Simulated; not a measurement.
# Pair distribution of 57SiO₂–36ZnO–7P₂O₅ (mol %) glass

A 57SiO₂–36ZnO–7P₂O₅ (mol %) glass at 2.96 g/cm³. 128 atoms were melted at 4000 K with the pair potential of Pedone and co-workers (2006) and cooled to 300 K at 25 K/ps. After that cell and atoms were relaxed with revPBE, which took the density from 3.05 to 2.96 g/cm³. g(r) compares the number of pairs at each distance with that of a uniform spread of atoms; distances are smeared by 0.07 Å. Other pairs aren't drawn.

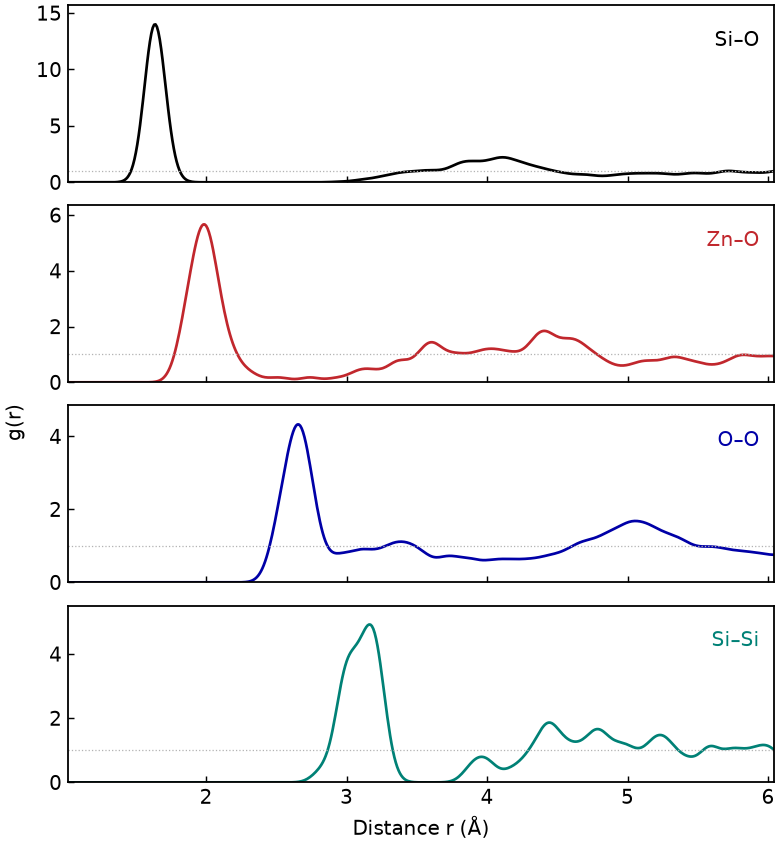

The Si–O bonds average 1.65 Å, with a spread of 0.03 Å, and no Si–O pair lies between 1.76 and 2.96 Å, so neighbours can be counted without a choice of cutoff: every Si atom has four. g(r) of Zn–O peaks at 2.0 Å. Counted to 2.6 Å, a Zn atom has 3.9 O neighbours on average. The curves end at 6.0 Å, half the width of the periodic box.

Unless a measurement is named, the values are calculated.

Measured cost: 6.5 min on 4 threads of Intel Xeon 6975P-C (Granite Rapids), shared host (cell relaxation, revPBE, Zn16Si25P6O81, 128 atoms, k-mesh 1×1×1, cutoff 420 eV).
